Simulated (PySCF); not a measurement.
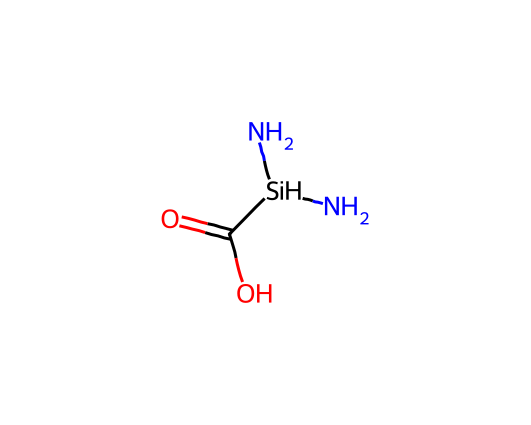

Figure drawn from computed geometries.

Skeletal drawing of a molecule.

Question: Give its SMILES.

Answer: N[SiH](N)C(=O)O

Question: What is the molecular formula?

Answer: CH6N2O2Si.

Question: An optimisation with PBE0-D3(BJ)/def2-SVP gave a structure of which point group?

Answer: C1. Other conformers may differ.

Time and hardware: the PBE0-D3(BJ)/def2-SVP geometry optimisation behind this (12 atoms in its input) took 68 s (wall time) on one thread of Arm Neoverse V2, with a peak memory of 0.51 GiB. The host was shared with other jobs.
